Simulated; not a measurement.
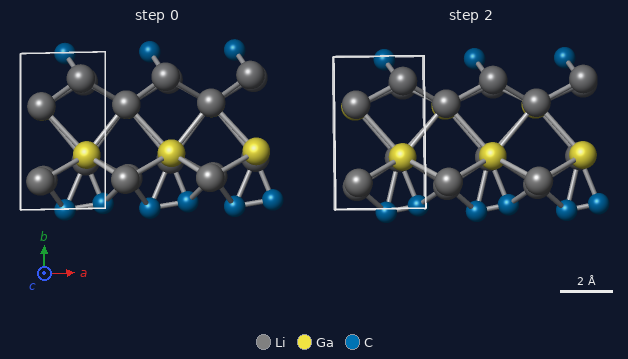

The structure of solid Li3GaC (a generated structure, set up in P1) (coarse preliminary run) before (left) and after (right) a relaxation, at one scale.

A ball-and-stick model of the cell of the calculation, repeated 3 × 1 × 1 with one cell outlined, seen along the c axis.

Computed with an electronic-structure code, DFT PBE, scalar-relativistic, plane waves, PAW.

The input:
```yaml
crystal:
  lattice:
    - [0.0387859391, 0.0016314163, 3.2805487063]
    - [6.928445589, -0.0237028679, 0.0811882131]
    - [-3.4847500802, 6.2761998918, -0.0376366791]
  atoms:
    - { symbol: Li, position: [0.7101783366, 0.8323514663, 0.6791458361] }
    - { symbol: Li, position: [0.7685056804, 0.302692261, 0.1440456244] }
    - { symbol: Li, position: [0.743985438, 0.8138960442, 0.1304583063] }
    - { symbol: Li, position: [0.2705836214, 0.1886236193, 0.3641415718] }
    - { symbol: Li, position: [0.2468387696, 0.6595242022, 0.831364333] }
    - { symbol: Li, position: [0.2344421552, 0.1799820758, 0.8216419395] }
    - { symbol: Ga, position: [0.7792307336, 0.3428862574, 0.6807909943] }
    - { symbol: Ga, position: [0.2495597373, 0.6553533157, 0.3251882441] }
    - { symbol: C, position: [0.9724837401, 0.0304682136, 0.0092504769] }
    - { symbol: C, position: [0.5241917877, -0.0057774554, 0.0139726736] }
basis:
  ecutwfc: 420
kpoints:
  mp_grid: { grid: [6, 6, 6] }
hamiltonian:
  xc: pbe
scf:
  occupations: { method: gaussian, width: 0.2 }
  lower_state_search: "off"
output:
  forces: true
  stress: true
  eigenvalues: true
relax:
  adjacent_minimum: "off"
  f_tol: 0.025
  max_steps: 60
  cell: { stress_tol: 0.25 }
```

Launched with:
```bash
dft run input.yaml --threads 1 --pin off --max-ram 2048MiB --backend cpu --events-out ev --progress --plain --runs-dir out
```

### What changed between the two?

The run was cut off at its time limit before the relaxation converged, so the last structure is only a point on the way. After 2 geometry steps the energy has fallen by 1.711 eV per cell of the calculation. The largest force component goes from 1.8 to 2.3 eV/Å. Pressure: 2.17 GPa at the start and 4.64 GPa at the end. The largest move relative to the cell is that of Li4, 0.31 Å along [−1 −2 −2]. By element the largest moves are Li 0.31 Å, Ga 0.24 Å, C 0.20 Å. The volume changes by +0.8 %, with a 3.281 → 3.487 Å (+6.3 %), b 6.929 → 6.738 Å (−2.8 %), c 7.179 → 6.957 Å (−3.1 %), α 119.2° → 118.6°, β 90.6° → 89.8°, γ 88.7° → 90.0°. Among the contacts that change: C9–C10 1.824 → 2.267 Å, Li1–Ga8 2.836 → 2.456 Å, Li6–Ga7 2.352 → 2.685 Å, C9–C10 (another image) 1.501 → 1.270 Å. Among the angles between lasting bonds that change: Ga8–Li1–C9 167.1° → 150.3°, Ga8–Li2–C10 166.0° → 150.1°, Li1–Ga8–Li1 72.9° → 86.8°. The space group stays P1 (No. 1).

Time and hardware: the PBE cell relaxation behind this (10 atoms in its input) was stopped at its time limit after 5.5 min of wall time on one thread of Arm Neoverse V1, with a peak memory of 0.68 GiB. The host was shared, so the time is rough. The program was a development build.
